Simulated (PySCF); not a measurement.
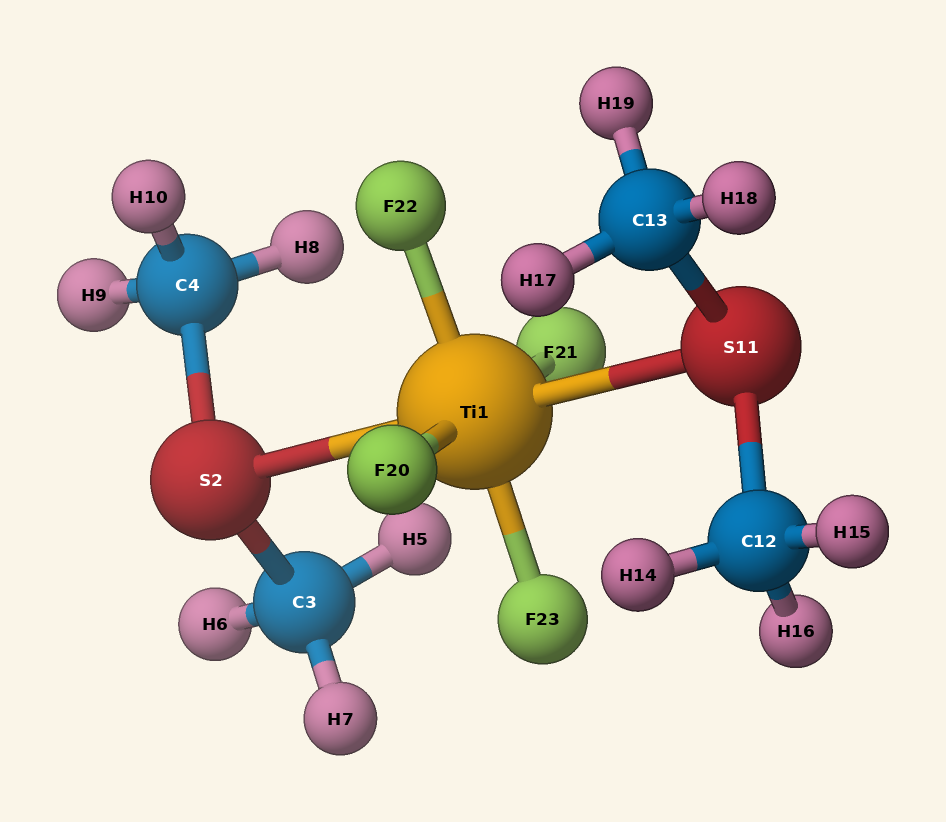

The species is neutral and a spin singlet. The geometry was computed by an optimisation with PBE0-D3(BJ)/def2-SVP. No frequency run is at hand to confirm it as a minimum. Properties computed with delta-SCF UKS SCAN, pcX-2 on the ionised atom (unc-x2c-TZVPall on a metal), pcseg-1 elsewhere, spin-free X2C (PySCF 2.14.0).

Give the core-electron binding energies (to vacuum; p and d levels without spin–orbit splitting) of Ti1 2p, S2 1s, S2 2p, C3 1s, F20 1s.

```
atom  level  binding energy (eV)
 Ti1     2p                465.6
  S2     1s               2477.8
  S2     2p                170.4
  C3     1s                291.5
 F20     1s                689.9
```

The PySCF run behind this (23 atoms in its input) took 4.1 min of wall time on 2 threads of Intel Xeon Platinum 8259CL, with a peak memory of 1.7 GiB. The host was shared with other jobs.
